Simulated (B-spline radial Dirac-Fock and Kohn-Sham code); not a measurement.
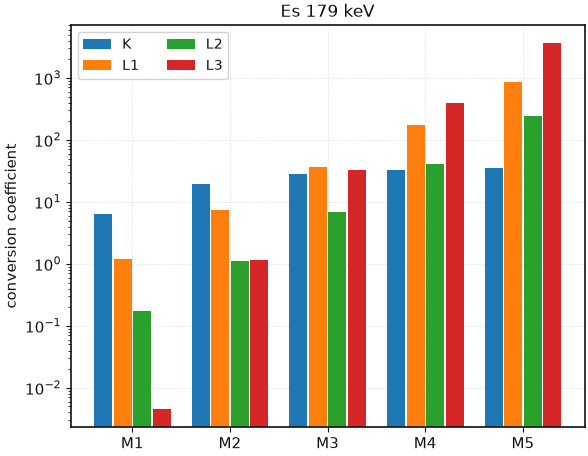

**Figure.** Internal conversion coefficients by shell for magnetic multipoles at a transition energy of 179 keV (K and L shells). Species: einsteinium (Z = 99). The calculation used a Dirac–Hartree–Slater potential of the neutral atom, no hole, surface-current nucleus (a B-spline radial atomic code).

The shells shown sum to 7.62 (M1), 29.0 (M2), 103 (M3), 637 (M4), 4730 (M5). The largest bar is K for M1, K for M2, L1 for M3, L3 for M4, L3 for M5.
